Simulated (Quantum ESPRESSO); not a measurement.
# Band structure of WO₂

A single layer of WO₂ with a hexagonal cell, 2.5 Å from its lowest to its highest nuclei, with a = 2.834 Å in the plane. The bands below were computed with PBE in Quantum ESPRESSO (a plane-wave cutoff of 980 eV). Dots are the computed points. Zero is the top of the valence band.

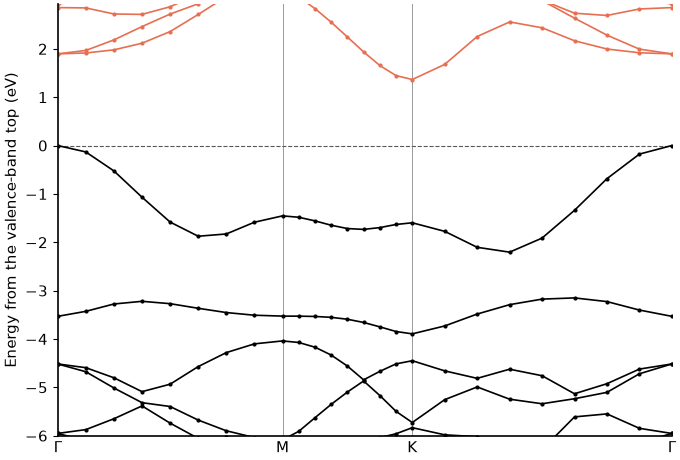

Along this path the valence-band top lies at Γ and the conduction-band bottom at K. The gap between them is 1.37 eV and indirect; the smallest vertical gap is 1.90 eV, at Γ. The uppermost valence band stands alone and spans 2.2 eV. Gaps from PBE tend to fall short of measured ones, often by a third or more. Spin–orbit coupling is left out.

Measured cost of this study's runs, whether or not they are used above (Quantum ESPRESSO's pw.x, PBE, WO2, 3 atoms, cutoff 72 Ry), all on 4 MPI ranks of Arm Neoverse V2, shared host:

| run | k-mesh | wall time |
| --- | --- | --- |
| SCF | 12×12×1 | 11 s |
| bands at fixed density | – | 5 s |

Each time is that of one step. Some steps read the files of earlier runs, which need not all be listed here.

[This study's Quantum ESPRESSO runs used version 7.5.]
